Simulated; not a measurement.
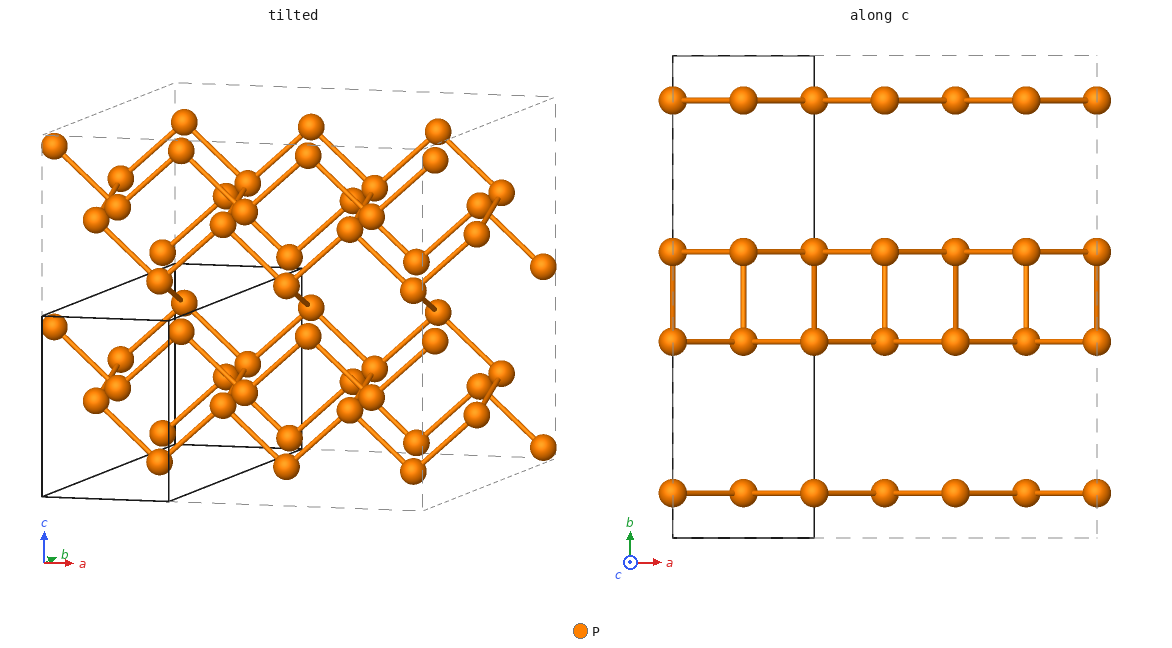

We look at a ball-and-stick model of the crystal slightly off an axis and along the c axis. The structure is repeated 3×1×2 times; solid lines mark one conventional unit cell. Cell: a = 3.295 Å, b = 11.245 Å, c = 4.521 Å, α = 90.00°, β = 90.00°, γ = 90.00°.

- The element is phosphorus.
- The space group is Cmce (No. 64); the lattice is base-centred orthorhombic.
- The cell holds eight atoms.
- Around each P lie three P in a trigonal pyramidal arrangement at about 2.2 Å.
- The contacts within bonding distance build P layers parallel to (010).

It derives from a structure type known for this element. It was relaxed at fixed volume with the program, DFT HSE06, scalar-relativistic, plane waves, PAW.

Time and hardware: the HSE06 fixed-volume relaxation behind this (4 atoms in its input) took 5.8 min of wall time on 4 threads (processor not recorded). The program was a development build.
